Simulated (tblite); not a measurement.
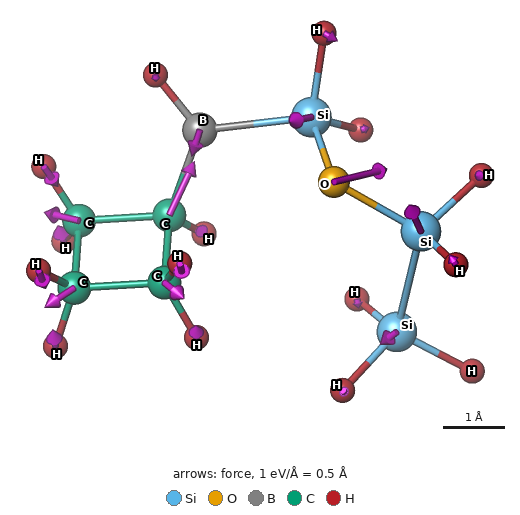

Starting geometry of C₄H₁₅BOSi₃ with the computed forces as purple arrows. A ball-and-stick model, seen at a tilt.

Level of theory: GFN2-xTB geometry optimisation, gas phase (tblite 0.8.0). 

What follows when this structure is relaxed?

Answer. It isn't relaxed: the largest force vector, on the O atom, is 2.88 eV/Å. The final displacements have little in common with the starting forces (cosine between the two patterns 0.23). An H atom moves most after the best rigid fit: 1.55 Å. Largest moves by element: H 1.55 Å, O 1.17 Å, B 0.53 Å, Si 0.47 Å, C 0.44 Å. Some distances before and after: Si–Si 2.777 → 3.237 Å, O–Si 1.733 → 1.634 Å, O–Si 1.712 → 1.616 Å, Si–Si 2.227 → 2.302 Å. Bond angles that change, for instance: Si–O–Si 107.5° → 169.9°, O–Si–H 113.9° → 102.2°, B–Si–H 108.2° → 116.5°. Among other motions, torsion angles change about B–Si by about 75°, Si–Si by about 50°, B–C by about 25°. After 178 geometry steps the energy has fallen by 1.133 eV. The run took 2 s on 1 thread of Arm Neoverse V2, with other jobs on the host.
